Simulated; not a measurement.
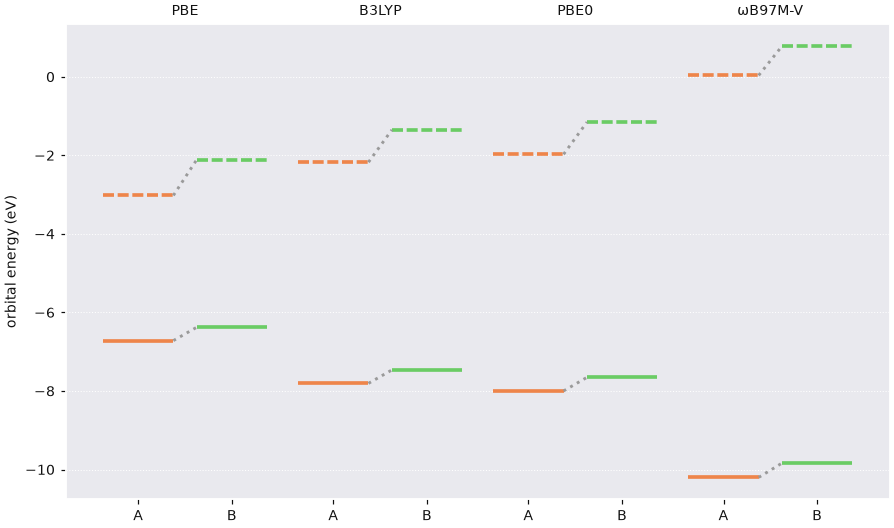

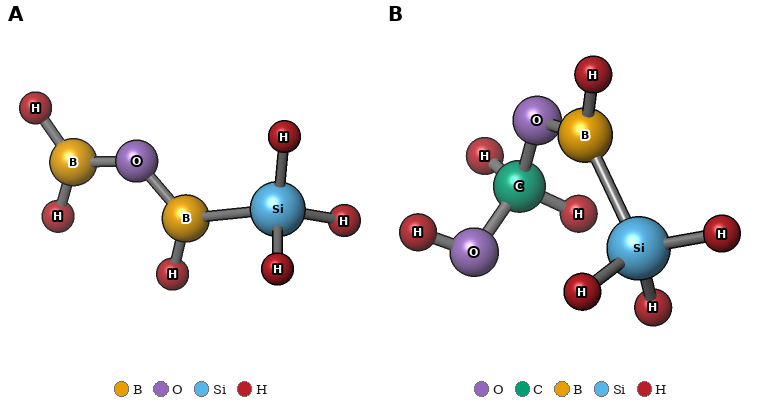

One change: A, B₂SiH₆O (SMILES BOB[SiH3]), becomes B, CH₇BO₂Si (SMILES OCOB[SiH3]). BH₂ on O is replaced by CH₃O (bound through C). HOMO (solid) and LUMO (dashed) computed in def2-TZVPP at PBE0-D4/def2-TZVP geometries, both minima by their frequencies, gas phase. Empty levels above zero depend strongly on the basis.

What does the change do to HOMO and LUMO?

PBE: the HOMO rises by 0.34 eV, the LUMO rises by 0.91 eV, and the separation goes from 3.70 to 4.27 eV. B3LYP: the HOMO rises by 0.34 eV, the LUMO rises by 0.82 eV, and the separation goes from 5.63 to 6.11 eV. PBE0: the HOMO rises by 0.35 eV, the LUMO rises by 0.82 eV, and the separation goes from 6.03 to 6.50 eV. ωB97M-V: the HOMO rises by 0.37 eV, the LUMO rises by 0.75 eV, and the separation goes from 10.24 to 10.62 eV.

Do the functionals agree on the effect?

They agree on the direction for both levels; the HOMO shift lies between 0.34 and 0.37 eV and the LUMO shift between 0.75 and 0.91 eV, while the separations themselves differ by up to 6.5 eV between functionals.

Known limits of this run: one conformer of each flexible molecule.
